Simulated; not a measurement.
# What InF (model cell, started as NiAs type) distorts into, part 2 of 3

Which phase does InF (model cell, started as NiAs type) fall into along its unstable mode, and how much energy does it gain?

DFT LDA, scalar-relativistic, plane waves, PAW.

So far, highest frequency on the path or at a solved wavevector (cm⁻¹): step 2 (phonons on a q mesh) 225. Also lowest frequency on the path (cm⁻¹): step 2 -108.

The structure was built from a prototype and need not be the compound's stable phase.

## (5) Energy along the mode, all amplitudes (two of the runs are shown above)

An imaginary frequency means negative curvature, so the energy should fall and then rise again as anharmonic terms take over.

Numbers from this step:

* depth at the lowest point sampled: 19.96 meV/atom
* largest atomic shift at that point: 0.32 Å

Table of energy from the parent by largest atomic shift:

| largest atomic shift (Å) | energy from the parent (meV/atom) |
| --- | --- |
| 0.000 | 0 |
| 0.040 | -0.622 |
| 0.080 | -2.43 |
| 0.140 | -6.93 |
| 0.220 | -14.4 |
| 0.320 | -20.0 |
| 0.450 | -1.23 |
| 0.600 | 108 |

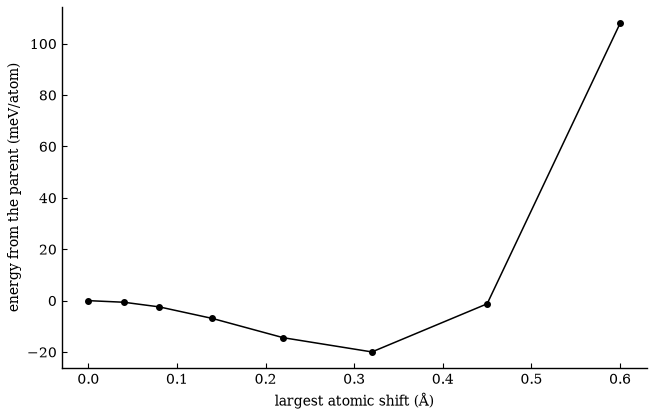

Energy from the parent, plotted against largest atomic shift.

Displacement at unit largest shift by atom:

| atom | x (Å) | y (Å) | z (Å) | size |
| --- | --- | --- | --- | --- |
| In1 | 0.00 | 0.00 | 0.00 | 0.00 |
| In2 | 0.00 | 0.00 | -0.48 | 0.48 |
| In3 | 0.00 | 0.00 | 0.48 | 0.48 |
| In4 | 0.00 | 0.00 | 0.00 | 0.00 |
| In5 | 0.00 | 0.00 | 0.48 | 0.48 |
| In6 | 0.00 | 0.00 | -0.48 | 0.48 |
| F7 | -0.50 | -0.87 | 0.00 | 1.00 |
| F8 | 1.00 | 0.00 | 0.00 | 1.00 |
| F9 | -0.50 | 0.87 | 0.00 | 1.00 |
| F10 | 0.50 | 0.87 | 0.00 | 1.00 |
| F11 | 0.50 | -0.87 | 0.00 | 1.00 |
| F12 | -1.00 | 0.00 | 0.00 | 1.00 |

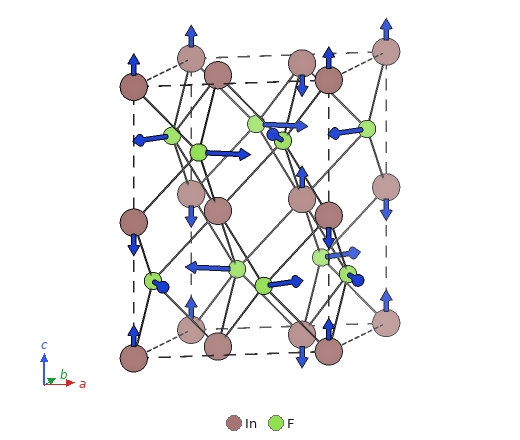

Displacement at unit largest shift as arrows, the longest 1 Å. Some periodic images of atoms are drawn too.

The lowest of the steps tried is at 0.32 Å, 20.0 meV/atom below the parent; the bottom of the well need not coincide with a step.

## (6) Relaxation from the frozen mode

Starting from the lowest point found, all atoms and the cell are let go, so that strain and other modes of the same symmetry can join in.

input.yaml reads:

```yaml
crystal:
  lattice:
    - [-4.7665226873, -2.7519531566, 0.0]
    - [-4.7665226873, 2.7519531566, 0.0]
    - [0.0, 0.0, -7.5354644677]
  atoms:
    - { symbol: In, position: [0.3333333333, 0.3333333333, -3.32e-08] }
    - { symbol: In, position: [1.0, -1.234e-07, 0.0204779249] }
    - { symbol: In, position: [0.6666666667, 0.6666667901, -0.0204786345] }
    - { symbol: In, position: [0.3333333333, 0.3333333333, 0.5000000332] }
    - { symbol: In, position: [1.0, -1.234e-07, 0.4795220751] }
    - { symbol: In, position: [0.6666666667, 0.6666667901, 0.5204786345] }
    - { symbol: F, position: [0.4004682283, 0.9664326342, 0.75] }
    - { symbol: F, position: [-0.0335661481, 0.6330986501, 0.75] }
    - { symbol: F, position: [0.6331003552, 0.400467498, 0.75] }
    - { symbol: F, position: [0.2661984384, 0.7002341959, 0.25] }
    - { symbol: F, position: [0.0335661481, 0.2661991687, 0.25] }
    - { symbol: F, position: [0.7002329782, 0.0335678531, 0.25] }
kpoints:
  mp_grid: { grid: [9, 9, 6] }
hamiltonian:
  xc: lda
scf:
  occupations: { method: methfessel_paxton, width: 0.2 }
output:
  forces: true
  stress: true
  eigenvalues: true
relax:
  adjacent_minimum: "off"
  f_tol: 0.002
  max_steps: 120
  cell: { stress_tol: 0.03 }
```

Launch:

```bash
dft run input.yaml --threads 4 --pin off --max-ram 7168MiB --backend cpu --events-out ev --progress --plain --runs-dir out
```

Numbers of over 12 decimals in the logs are rounded to 6 here.

What it wrote:

```text
[...]
Crystal: 12 atoms, lattice volume = 197.689 Å³
Basis set: ecut = 420 eV, 3931 PW (Γ)
Bands: 72, of which v1, the nominal top of the filled ones, is band 60 counted from 1 (59 counted from 0)
Symmetry: 12 space group operations
[...]
k-points: 60 of 486
[...]
SCF iter   1: F=—  HF=-37506.688387 eV  |F-HF|=—  |Δ(HF+E_count)|=         —  Δρ=1.96e-2  dr2=5.52e-1  ethr=1.77e-3  ⟨swp⟩=5.8  Hψ=15222  notcnv=0
[...]
SCF iter   8: F=-37506.543643 eV  HF=-37506.543643 eV  |F-HF|=1.83e-9  |Δ(HF+E_count)|=   4.51e-8  S|Δr|=    0.00e0  Δρ=1.37e-6  dr2=2.91e-9  ethr=8.33e-11  ⟨swp⟩=4.0  Hψ=12795  notcnv=0
SCF 1 converged in 8 iterations: F = -37506.543643 eV  dr2 = 2.91e-9
[...]
relax step   1: F+E_penalty+E_count = -37506.54364312 eV  Δ(F+E_penalty+E_count) = +0.000e0 eV  max|allowed force component| = 2.784e-1 eV/Å  Δτ_max = 0.0000 Å  P = +2.819 GPa  Ω = 197.689 Å³  (8 SCF iters, dr2 threshold 1.00e-7 eV, accepted)
Crystal: 12 atoms, lattice volume = 214.727 Å³
Basis set: ecut = 420 eV, 4191 PW (Γ)
[...]
SCF iter   7: F=-37506.763541 eV  HF=-37506.763541 eV  |F-HF|=1.87e-8  |Δ(HF+E_count)|=   1.29e-8  S|Δr|=    0.00e0  Δρ=8.59e-6  dr2=6.07e-8  ethr=1.00e-9  ⟨swp⟩=10.7  Hψ=18835  notcnv=0
SCF 2 converged in 7 iterations: F = -37506.763541 eV  dr2 = 6.07e-8
[...]
relax step   2: F+E_penalty+E_count = -37506.76354070 eV  Δ(F+E_penalty+E_count) = -2.199e-1 eV  max|allowed force component| = 2.565e-1 eV/Å  Δτ_max = 0.1493 Å  P = -1.641 GPa  Ω = 214.727 Å³  energy of the carried Pulay correction = -5.565e-2 eV  (7 SCF iters, dr2 threshold 1.20e-6 eV, accepted)
Crystal: 12 atoms, lattice volume = 211.854 Å³
Basis set: ecut = 420 eV, 4143 PW (Γ)
[...]
SCF iter   6: F=-37506.818429 eV  HF=-37506.818429 eV  |F-HF|=8.92e-9  |Δ(HF+E_count)|=   8.69e-7  S|Δr|=    0.00e0  Δρ=7.25e-6  dr2=3.66e-8  ethr=1.00e-9  ⟨swp⟩=6.8  Hψ=16831  notcnv=0
SCF 3 converged in 6 iterations: F = -37506.818429 eV  dr2 = 3.66e-8
relax step   3: F+E_penalty+E_count = -37506.81842943 eV  Δ(F+E_penalty+E_count) = -5.489e-2 eV  max|allowed force component| = 3.230e-1 eV/Å  Δτ_max = 0.0203 Å  P = -1.370 GPa  Ω = 211.854 Å³  energy of the carried Pulay correction = -4.660e-2 eV  (6 SCF iters, dr2 threshold 1.20e-6 eV, accepted)
[... from here on, the SCF cycles and remarks between the steps are left out ...]
relax step   4: F+E_penalty+E_count = -37506.90748595 eV  Δ(F+E_penalty+E_count) = -8.906e-2 eV  max|allowed force component| = 2.275e-1 eV/Å  Δτ_max = 0.0679 Å  P = -0.225 GPa  Ω = 207.915 Å³  energy of the carried Pulay correction = -3.396e-2 eV  (6 SCF iters, dr2 threshold 1.20e-6 eV, accepted)
relax step   5: F+E_penalty+E_count = -37506.94495855 eV  Δ(F+E_penalty+E_count) = -3.747e-2 eV  max|allowed force component| = 2.604e-2 eV/Å  Δτ_max = 0.0686 Å  P = +0.300 GPa  Ω = 210.939 Å³  energy of the carried Pulay correction = -4.368e-2 eV  (6 SCF iters, dr2 threshold 1.20e-6 eV, accepted)
relax step   6: F+E_penalty+E_count = -37506.95825425 eV  Δ(F+E_penalty+E_count) = -1.330e-2 eV  max|allowed force component| = 1.606e-2 eV/Å  Δτ_max = 0.1063 Å  P = +0.621 GPa  Ω = 212.573 Å³  energy of the carried Pulay correction = -4.887e-2 eV  (6 SCF iters, dr2 threshold 5.41e-7 eV, accepted)
relax step   7: F+E_penalty+E_count = -37506.95536776 eV  Δ(F+E_penalty+E_count) = +2.886e-3 eV  max|allowed force component| = 3.610e-2 eV/Å  Δτ_max = 0.1072 Å  P = -0.170 GPa  Ω = 219.004 Å³  energy of the carried Pulay correction = -6.891e-2 eV  (6 SCF iters, dr2 threshold 1.06e-6 eV, accepted)
relax step   8: F+E_penalty+E_count = -37506.95252851 eV  Δ(F+E_penalty+E_count) = +2.839e-3 eV  max|allowed force component| = 2.228e-2 eV/Å  Δτ_max = 0.0582 Å  P = -0.122 GPa  Ω = 220.651 Å³  energy of the carried Pulay correction = -7.395e-2 eV  (7 SCF iters, dr2 threshold 2.67e-7 eV, accepted)
relax step   9: F+E_penalty+E_count = -37506.94954755 eV  Δ(F+E_penalty+E_count) = +2.981e-3 eV  max|allowed force component| = 4.959e-2 eV/Å  Δτ_max = 0.0765 Å  P = -0.270 GPa  Ω = 221.745 Å³  energy of the carried Pulay correction = -7.727e-2 eV  (6 SCF iters, dr2 threshold 9.77e-8 eV, accepted)
relax step  10: F+E_penalty+E_count = -37506.95442690 eV  Δ(F+E_penalty+E_count) = -4.879e-3 eV  max|allowed force component| = 1.473e-2 eV/Å  Δτ_max = 0.0075 Å  P = -0.077 GPa  Ω = 220.880 Å³  energy of the carried Pulay correction = -7.465e-2 eV  (6 SCF iters, dr2 threshold 3.86e-7 eV, accepted)
relax step  11: F+E_penalty+E_count = -37506.95474322 eV  Δ(F+E_penalty+E_count) = -3.163e-4 eV  max|allowed force component| = 2.017e-2 eV/Å  Δτ_max = 0.0053 Å  P = +0.015 GPa  Ω = 220.805 Å³  energy of the carried Pulay correction = -7.442e-2 eV  (6 SCF iters, dr2 threshold 1.63e-8 eV, accepted)
relax step  12: F+E_penalty+E_count = -37506.95531390 eV  Δ(F+E_penalty+E_count) = -5.707e-4 eV  max|allowed force component| = 2.037e-3 eV/Å  Δτ_max = 0.0207 Å  P = -0.005 GPa  Ω = 220.777 Å³  energy of the carried Pulay correction = -7.433e-2 eV  (7 SCF iters, dr2 threshold 2.54e-8 eV, accepted)
relax step  13: F+E_penalty+E_count = -37506.95475091 eV  Δ(F+E_penalty+E_count) = +5.630e-4 eV  max|allowed force component| = 9.266e-3 eV/Å  Δτ_max = 0.0440 Å  P = -0.029 GPa  Ω = 221.067 Å³  energy of the carried Pulay correction = -7.521e-2 eV  (8 SCF iters, dr2 threshold 2.59e-10 eV, accepted)
relax step  14: F+E_penalty+E_count = -37506.95526685 eV  Δ(F+E_penalty+E_count) = -5.159e-4 eV  max|allowed force component| = 6.708e-3 eV/Å  Δτ_max = 0.0246 Å  P = -0.005 GPa  Ω = 220.936 Å³  energy of the carried Pulay correction = -7.482e-2 eV  (7 SCF iters, dr2 threshold 5.37e-9 eV, accepted)
relax step  15: F+E_penalty+E_count = -37506.95472876 eV  Δ(F+E_penalty+E_count) = +5.381e-4 eV  max|allowed force component| = 1.764e-3 eV/Å  Δτ_max = 0.0185 Å  P = -0.021 GPa  Ω = 221.121 Å³  energy of the carried Pulay correction = -7.538e-2 eV  (7 SCF iters, dr2 threshold 2.81e-9 eV, accepted)
relax step  16: F+E_penalty+E_count = -37506.95512992 eV  Δ(F+E_penalty+E_count) = -4.012e-4 eV  max|allowed force component| = 2.367e-3 eV/Å  Δτ_max = 0.0027 Å  P = +0.011 GPa  Ω = 220.992 Å³  energy of the carried Pulay correction = -7.499e-2 eV  (7 SCF iters, accepted)
relax step  17: F+E_penalty+E_count = -37506.95504982 eV  Δ(F+E_penalty+E_count) = +8.009e-5 eV  max|allowed force component| = 1.340e-3 eV/Å  Δτ_max = 0.0006 Å  P = -0.003 GPa  Ω = 221.019 Å³  energy of the carried Pulay correction = -7.507e-2 eV  (6 SCF iters, dr2 threshold 3.50e-10 eV, accepted)
relax step  18: F+E_penalty+E_count = -37507.10410001 eV  Δ(F+E_penalty+E_count) = -1.491e-1 eV  max|allowed force component| = 5.180e-3 eV/Å  Δτ_max = 0.0000 Å  P = +1.018 GPa  Ω = 221.019 Å³  stress off target by 1.40e0 GPa  SCF on the basis re-selected at this cell (its energy is not comparable with the rows above)  (7 SCF iters)
relax step  19: F+E_penalty+E_count = -37507.11363892 eV  Δ(F+E_penalty+E_count) = -9.539e-3 eV  max|allowed force component| = 1.377e-2 eV/Å  Δτ_max = 0.0357 Å  P = +0.356 GPa  Ω = 225.889 Å³  energy of the carried Pulay correction = -1.613e-2 eV  (6 SCF iters, dr2 threshold 1.20e-6 eV, accepted)
relax step  20: F+E_penalty+E_count = -37507.10799559 eV  Δ(F+E_penalty+E_count) = +5.643e-3 eV  max|allowed force component| = 4.418e-3 eV/Å  Δτ_max = 0.0406 Å  P = +0.040 GPa  Ω = 228.143 Å³  energy of the carried Pulay correction = -2.455e-2 eV  (6 SCF iters, dr2 threshold 6.19e-7 eV, accepted)
relax step  21: F+E_penalty+E_count = -37507.10713041 eV  Δ(F+E_penalty+E_count) = +8.652e-4 eV  max|allowed force component| = 6.144e-3 eV/Å  Δτ_max = 0.0338 Å  P = +0.015 GPa  Ω = 228.381 Å³  energy of the carried Pulay correction = -2.549e-2 eV  (7 SCF iters, dr2 threshold 4.33e-9 eV, accepted)
relax step  22: F+E_penalty+E_count = -37507.10706552 eV  Δ(F+E_penalty+E_count) = +6.490e-5 eV  max|allowed force component| = 1.544e-4 eV/Å  Δτ_max = 0.0116 Å  P = +0.004 GPa  Ω = 228.409 Å³  energy of the carried Pulay correction = -2.562e-2 eV  (6 SCF iters, dr2 threshold 2.36e-9 eV, accepted)
relax step  23: F+E_penalty+E_count = -37507.13541944 eV  Δ(F+E_penalty+E_count) = -2.835e-2 eV  max|allowed force component| = 1.645e-3 eV/Å  Δτ_max = 0.0000 Å  P = +0.061 GPa  Ω = 228.409 Å³  stress off target by 1.59e-1 GPa  SCF on the basis re-selected at this cell (its energy is not comparable with the rows above)  (7 SCF iters)
relax step  24: F+E_penalty+E_count = -37507.13500567 eV  Δ(F+E_penalty+E_count) = +4.138e-4 eV  max|allowed force component| = 4.709e-4 eV/Å  Δτ_max = 0.0081 Å  P = +0.005 GPa  Ω = 228.776 Å³  energy of the carried Pulay correction = -1.015e-3 eV  (5 SCF iters, dr2 threshold 6.32e-8 eV, accepted)
relax step  25: F+E_penalty+E_count = -37507.13612795 eV  Δ(F+E_penalty+E_count) = -1.122e-3 eV  max|allowed force component| = 4.866e-4 eV/Å  Δτ_max = 0.0000 Å  P = +0.008 GPa  Ω = 228.776 Å³  stress off target by 4.75e-2 GPa  SCF on the basis re-selected at this cell (its energy is not comparable with the rows above)  (6 SCF iters)
relax step  26: F+E_penalty+E_count = -37507.13635120 eV  Δ(F+E_penalty+E_count) = -2.232e-4 eV  max|allowed force component| = 2.298e-3 eV/Å  Δτ_max = 0.0033 Å  P = -0.003 GPa  Ω = 228.750 Å³  energy of the carried Pulay correction = +1.344e-4 eV  (6 SCF iters, dr2 threshold 5.64e-9 eV, accepted)
relax step  27: F+E_penalty+E_count = -37507.13629161 eV  Δ(F+E_penalty+E_count) = +5.960e-5 eV  max|allowed force component| = 5.822e-5 eV/Å  Δτ_max = 0.0002 Å  P = -0.000 GPa  Ω = 228.769 Å³  energy of the carried Pulay correction = +7.373e-5 eV  (5 SCF iters, dr2 threshold 3.30e-10 eV, accepted)
[...]
SCF iter   6: F=-37507.136149 eV  HF=-37507.136149 eV  |F-HF|=0.00e0  |Δ(HF+E_count)|=  3.64e-11  S|Δr|=    0.00e0  Δρ=3.69e-8  dr2=1.59e-12  ethr=1.00e-12  ⟨swp⟩=4.9  Hψ=13873  notcnv=0
SCF 28 converged in 6 iterations: F = -37507.136149 eV  dr2 = 1.59e-12
relax step  28: F+E_penalty+E_count = -37507.13614944 eV  Δ(F+E_penalty+E_count) = +1.422e-4 eV  max|allowed force component| = 1.290e-4 eV/Å  Δτ_max = 0.0000 Å  P = -0.000 GPa  Ω = 228.769 Å³  stress off target by 1.17e-2 GPa  SCF on the basis re-selected at this cell (its energy is not comparable with the rows above)  (6 SCF iters)
basis re-selected at this cell: Δ(F+E_penalty+E_count) = +1.422e-4 eV, ΔP = +0.000 GPa vs the last step (what re-selecting the basis moved, of the pressure what is left beyond the Pulay correction that the steps carried, after the strain that the cell walked since its last selection, with what the two solves' SCF thresholds leave and, on support functions, any second-order correction that the steps lacked; it is no m [...]
SCF converged after 6 iterations
[...]
Free energy (F): -37507.136149 eV
[...]
Internal energy: -37507.132158 eV  (E = F + TS)
E sigma→0 (E₀):  -37507.135152 eV
Entropy (-TS):   -0.003992 eV (-0.333 meV/atom)
Fermi energy:    6.875344 eV
[...]
--- Forces (eV/Å), atoms counted from 1 ---
  atom   1  In    -0.00000000    -0.00000000     0.00000000
  atom   2  In    -0.00000000    -0.00000000    -0.00012897
  atom   3  In     0.00000000     0.00000000     0.00012897
  atom   4  In    -0.00000000    -0.00000000     0.00000000
  atom   5  In    -0.00000000    -0.00000000     0.00012897
  atom   6  In     0.00000000     0.00000000    -0.00012897
  atom   7  F     -0.00002896     0.00005543    -0.00000000
  atom   8  F     -0.00003353    -0.00005279    -0.00000000
  atom   9  F      0.00006248    -0.00000264    -0.00000000
  atom  10  F      0.00002896    -0.00005543     0.00000000
  atom  11  F     -0.00006248     0.00000264     0.00000000
  atom  12  F      0.00003353     0.00005279     0.00000000
  max |Σ_I F_I| component: 9.68e-18 eV/Å
--- Stress (GPa, compression-positive) ---
       -0.006281      -0.000000       0.000000
        0.000000      -0.006281      -0.000000
        0.000000      -0.000000       0.011715
  P = ⅓ Tr σ = -0.0003 GPa (-0.003 kbar)
--- Band table (eV; the first three rows and the last of 60) ---
  k-point 0: bands = [... 56 lower, 5.8587, 6.6175, 6.9390, 7.0768, 8.1575, 8.1575, 8.3088, 8.7337, ... 8 higher]
  k-point 1: bands = [... 56 lower, 5.8504, 6.6546, 6.7866, 7.2993, 8.1487, 8.1487, 8.5640, 8.6364, ... 8 higher]
  k-point 2: bands = [... 56 lower, 5.9102, 6.3311, 7.0862, 7.4195, 8.1673, 8.1673, 8.4408, 8.4408, ... 8 higher]
  k-point 59: bands = [... 56 lower, 4.5812, 4.5812, 4.8986, 4.8986, 9.7075, 9.7075, 9.8757, 9.8757, ... 8 higher]
--- Relaxed structure (24 steps of the walk, 24 accepted, 4 SCFs on fresh bases) ---
  F+E_penalty+E_count = -37507.13614944 eV   max|allowed force component| = 1.290e-4 eV/Å   (the final SCF, on the basis selected at the relaxed cell)
  cell:  # Å, volume = 228.7693 Å³
    - [-4.891379, -2.824039, 0]
    - [-4.891379, 2.824039, 0]
    - [0, 0, -8.280676]
  atoms:
    - { symbol: In, position: [0.333333, 0.333333, -8.588372653481514e-19] }
    - { symbol: In, position: [1.0, -1.1102230246251565e-16, 0.054633] }
    - { symbol: In, position: [0.666667, 0.666667, -0.054633] }
    - { symbol: In, position: [0.333333, 0.333333, 0.500000] }
    - { symbol: In, position: [1.0, -1.1102230246251565e-16, 0.445367] }
    - { symbol: In, position: [0.666667, 0.666667, 0.554633] }
    - { symbol: F, position: [0.507886, 0.984246, 0.750000] }
    - { symbol: F, position: [-0.015754, 0.507868, 0.750000] }
    - { symbol: F, position: [0.507868, 0.507886, 0.750000] }
    - { symbol: F, position: [0.158781, 0.682421, 0.250000] }
    - { symbol: F, position: [0.158798, 0.158781, 0.250000] }
    - { symbol: F, position: [0.682421, 0.158798, 0.250000] }
```

Elapsed: 7 min, on 4 threads of Arm Neoverse V2, shared host; peak memory 1.1 GiB; 27 min of CPU time.

(Part 2 of 3 ends here.)

[Logs are printed without paths, hosts, clocks, repeated set-up lines and the standing remarks that a program may print on its own settings, such as how far it seeks lower states.]

[Hosts, paths, dates, database ids (printed as entryN), source tags and the programs' standing remarks are cut or masked in the printed files.]
